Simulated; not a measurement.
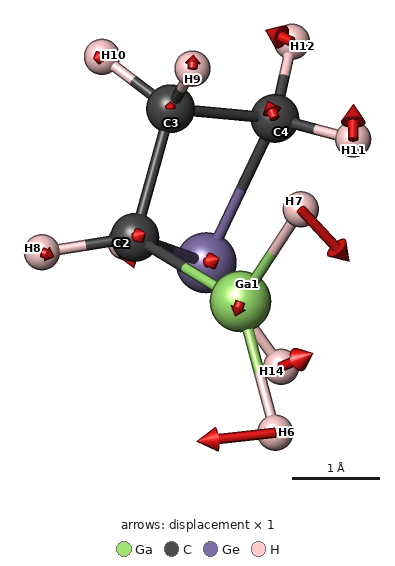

A relaxation of C₃H₉GaGe. The starting structure is drawn; red arrows show the displacements, at their true length. The two geometries are superimposed by the best rigid fit.

Style: ball-and-stick. Shown from a free direction.

The start comes from GFN2-xTB.

All numbers below come from RKS PBE0-D4/def2-TZVP. (force threshold 0.005 eV/Å; at most 150 steps)

**Atoms of which element are displaced furthest, and by how much?**

Hydrogen: up to 0.94 Å, against 0.25 Å for carbon.

**Describe the change and its energy.**

An H atom moves most after the best rigid fit: 0.94 Å. Largest moves by element: H 0.94 Å, C 0.25 Å, Ge 0.20 Å, Ga 0.19 Å. Near-neighbour distances that change, for instance: C–Ga 2.029 → 1.953 Å, Ge–H 1.520 → 1.546 Å, C–Ge 1.987 → 1.969 Å, Ga–H 1.588 → 1.572 Å. Bond angles that change, for instance: Ga–C–C 103.8° → 118.5°, C–Ga–H 128.0° → 120.0°, Ga–C–H 117.0° → 110.5°. Among other motions, torsion angles change about C–Ga by about 35°. After 13 geometry steps the energy has fallen by 0.233 eV. The largest force component goes from 0.67 to 0.0022 eV/Å. The run took about 25 s of wall time on a shared GPU.

Hardware: one NVIDIA H100 GPU, with 2 threads of AMD EPYC 7R13. The host and GPU were shared with other jobs. The program was a development build.
